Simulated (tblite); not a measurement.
# IPEA1-xTB run of C2H3BrO (bromoacetaldehyde)

Aim: the vertical ionisation energy of C2H3BrO (bromoacetaldehyde) at IPEA1-xTB, from 2 runs. 

Program for the calculation: tblite 0.8.0.

17 further runs of the same task are left out: 17 set aside as unsound or not needed.

**1. Starting point**

C2H3BrO has 7 atoms, charge 0, and is taken as a singlet. As SMILES, `O=CCBr`. The coordinates come from a GFN2-xTB relaxation. This is one conformer, not always the lowest.

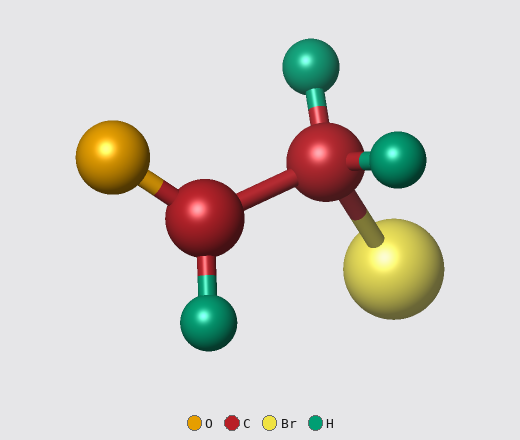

Viewed from a chosen angle; oxygen amber, carbon red, bromine yellow, hydrogen teal.

**2. Energy and forces at IPEA1-xTB**

Input file input.xyz:

```xyz
7
start geometry
O     -0.564390    -1.122380     1.444140
C     -0.285740    -0.806100     0.326870
C      0.298710     0.530740    -0.043600
Br    -0.528690     1.189500    -1.676100
H     -0.431290    -1.481350    -0.536010
H      1.363500     0.420850    -0.258850
H      0.147900     1.268740     0.743540
```

Input file xtb_job.py:

```python
import json
import numpy as np
from tblite.interface import Calculator
from tblite.interface import symbols_to_numbers

symbols = list(map(str, np.loadtxt("input.xyz", skiprows=2, usecols=0, dtype=str, ndmin=1)))
numbers = np.array(symbols_to_numbers(symbols))
positions = np.loadtxt("input.xyz", skiprows=2, usecols=(1, 2, 3), ndmin=2) / 0.5291772

xtb = Calculator("IPEA1-xTB", numbers, positions, charge=0, uhf=0)
xtb.set("accuracy", 0.1)
xtb.add("spin-polarization", 1.0)
res = xtb.singlepoint()

print(f"total energy: {res.get('energy') * 27.211386:.8f} eV")
eps = np.atleast_2d(res.get("orbital-energies")) * 27.211386
occ = np.atleast_2d(res.get("orbital-occupations"))
filled = occ.sum(axis=0) if eps.shape[0] == 1 else occ[0]
homo = np.nonzero(filled > 0.5)[0].max()
print(f"HOMO {eps[0, homo]:.4f} eV")
if homo + 1 < eps.shape[1]:
    print(f"LUMO {eps[0, homo + 1]:.4f} eV, gap {eps[0, homo + 1] - eps[0, homo]:.4f} eV")
mu = res.get("dipole") * 2.541746
print(f"|mu|: {np.linalg.norm(mu):.4f} D, components " + " ".join(f"{c:.4f}" for c in mu))
q = res.get("charges")
g = res.get("gradient")
print("atom     charge      dE/dx        dE/dy        dE/dz   (Eh/bohr)")
for i, s in enumerate(symbols):
    print(f"{s:<2}{i + 1:<3} {q[i]:9.4f} {g[i, 0]:12.7f} {g[i, 1]:12.7f} {g[i, 2]:12.7f}")
print(f"gradient norm {np.linalg.norm(g):.6f} Eh/bohr")
out = {k: np.asarray(res.get(k)).tolist() for k in ("energy", "gradient", "charges", "dipole", "orbital-energies", "orbital-occupations")}
out.update(symbols=symbols, positions=(positions * 0.529177210903).tolist())
json.dump(out, open("results.json", "w"))
```

Launch:

```console
$ python xtb_job.py
```

The log of the run:

```text
------------------------------------------------------------
  cycle        total energy    energy error   density error
------------------------------------------------------------
      1     -14.85502266202  -1.5006435E+01   3.1450181E-01
      2     -14.91968972029  -6.4667058E-02   2.4051856E-01
      3     -15.03581469693  -1.1612498E-01   1.4155592E-01
      4     -15.08800780027  -5.2193103E-02   2.7414955E-02
      5     -15.09407621637  -6.0684161E-03   6.0113687E-03
      6     -15.09431646746  -2.4025109E-04   1.5342592E-03
      7     -15.09433375573  -1.7288262E-05   5.0940619E-04
      8     -15.09433469290  -9.3716877E-07   1.7606937E-04
      9     -15.09433484105  -1.4815540E-07   4.2574806E-06
     10     -15.09433484110  -4.6853188E-11   1.7578156E-06
------------------------------------------------------------

 total:                                   0.014 sec
total energy: -410.73777177 eV
HOMO -11.7312 eV
LUMO -7.2946 eV, gap 4.4367 eV
|mu|: 2.0804 D, components 1.8343 0.3944 -0.8988
atom     charge      dE/dx        dE/dy        dE/dz   (Eh/bohr)
O 1     -0.2780    0.0005996    0.0004579   -0.0011786
C 2      0.1562   -0.0015779   -0.0084948    0.0039194
C 3     -0.0100   -0.0001071    0.0023533    0.0016765
Br4     -0.0649   -0.0014243    0.0045995   -0.0068857
H 5      0.0655   -0.0010273   -0.0011617    0.0010397
H 6      0.0678    0.0040152    0.0001477   -0.0012763
H 7      0.0635   -0.0004781    0.0020981    0.0027049
gradient norm 0.014288 Eh/bohr
```

Run time: 0.39 s. Hardware: 1 thread of Intel Xeon at 2.50GHz (Skylake/Cascade Lake), shared host.

**3. The doublet cation, same level**

Input file run.py:

```python
# IPEA1-xTB energy and gradient with ASE
import json
import numpy as np
from ase import Atoms
from ase.units import Bohr
from tblite.ase import TBLite
from ase.units import Debye

system = Atoms(["O", "C", "C", "Br", "H", "H", "H"], positions=Bohr * np.array([
    [-1.066543, -2.120991, 2.729029],
    [-0.539970, -1.523308, 0.617695],
    [0.564480, 1.002953, -0.082392],
    [-0.999079, 2.247829, -3.167370],
    [-0.815020, -2.799346, -1.012912],
    [2.576642, 0.795291, -0.489156],
    [0.279490, 2.397571, 1.405087],
]))
start = system.get_positions()

system.calc = TBLite(
    method="IPEA1-xTB",
    charge=1,
    multiplicity=2,
    accuracy=0.1,
    spin_polarization=1.0,
)
print(f"Potential energy: {system.get_potential_energy():.6f} eV")
print(f"Dipole: {np.linalg.norm(system.get_dipole_moment()) / Debye:.4f} D")
print("Charges:", np.round(system.get_charges(), 4))
print("Forces (eV/angstrom):")
for a, F in zip(system, system.get_forces()):
    print(f"{a.symbol:<2} {F[0]:11.6f} {F[1]:11.6f} {F[2]:11.6f}")
json.dump(dict(energy=system.get_potential_energy(), forces=system.get_forces().tolist(), dipole=system.get_dipole_moment().tolist(), charges=system.get_charges().tolist(),
               symbols=system.get_chemical_symbols(), start=start.tolist(), final=system.positions.tolist()), open("results.json", "w"))
```

Launch:

```console
$ python run.py
```

The log of the run:

```text
------------------------------------------------------------
  cycle        total energy    energy error   density error
------------------------------------------------------------
      1     -14.36455964280  -1.4515972E+01   3.2664911E-01
      2     -14.24270113634   1.2185851E-01   2.6900264E-01
      3     -14.42876603571  -1.8606490E-01   1.9527203E-01
      4     -14.48182079852  -5.3054763E-02   1.1404316E-01
      5     -14.52115386447  -3.9333066E-02   8.3537282E-02
      6     -14.52211379303  -9.5992856E-04   8.1732803E-02
      7     -14.53598370337  -1.3869910E-02   5.3879043E-02
      8     -14.54144590849  -5.4622051E-03   3.3184599E-02
      9     -14.54561295708  -4.1670486E-03   7.5796596E-03
     10     -14.54583747388  -2.2451680E-04   4.1621032E-04
     11     -14.54583208000   5.3938859E-06   1.2279483E-03
     12     -14.54583777008  -5.6900806E-06   8.4099599E-05
     13     -14.54583771080   5.9281424E-08   1.4817094E-04
     14     -14.54583775901  -4.8209447E-08   9.4405201E-05
     15     -14.54583779106  -3.2052375E-08   2.5320650E-05
     16     -14.54583779319  -2.1298607E-09   1.0145367E-05
     17     -14.54583779359  -4.0171422E-10   3.3934997E-07
------------------------------------------------------------

 total:                                   0.018 sec
Potential energy: -395.812407 eV
Dipole: 1.3424 D
Charges: [-0.0319  0.2357  0.067   0.1545  0.2332  0.1753  0.1661]
Forces (eV/angstrom):
O     0.654916    0.784071   -2.415714
C    -0.678030   -0.792638    2.270159
C    -0.003803    0.774688   -0.725803
Br    0.308823   -0.320819    0.819838
H     0.135767    0.093890    0.086834
H    -0.221260   -0.354853    0.019214
H    -0.196414   -0.184339   -0.054529
```

It took 0.43 s on 1 thread of Intel Xeon at 2.50GHz (Skylake/Cascade Lake), shared host.

**4. Summary of results**

At IPEA1-xTB:

```
                                          quantity         value
                     singlet C2H3BrO: total energy  -15.09433 Eh
                    singlet C2H3BrO: dipole moment        2.08 D
                      singlet C2H3BrO: HOMO energy     -11.73 eV
                      singlet C2H3BrO: LUMO energy      -7.29 eV
                    singlet C2H3BrO: HOMO–LUMO gap       4.44 eV
         singlet C2H3BrO: largest force on an atom    0.488 eV/Å
                      doublet cation: total energy  -14.54584 Eh
          doublet cation: largest force on an atom    2.623 eV/Å
vertical ionisation energy (to the doublet cation)     14.925 eV
```

In words: The vertical ionisation energy comes to 14.93 eV (1440 kJ/mol). The largest force (singlet C2H3BrO) is 0.49 eV/Å: the shape isn't a stationary point for this species at this level. xTB total energies overstate such differences by several eV unless an empirical shift is taken off; none is applied here. Mulliken charges (doublet cation) run from -0.03 on O1 to +0.24 on C2.
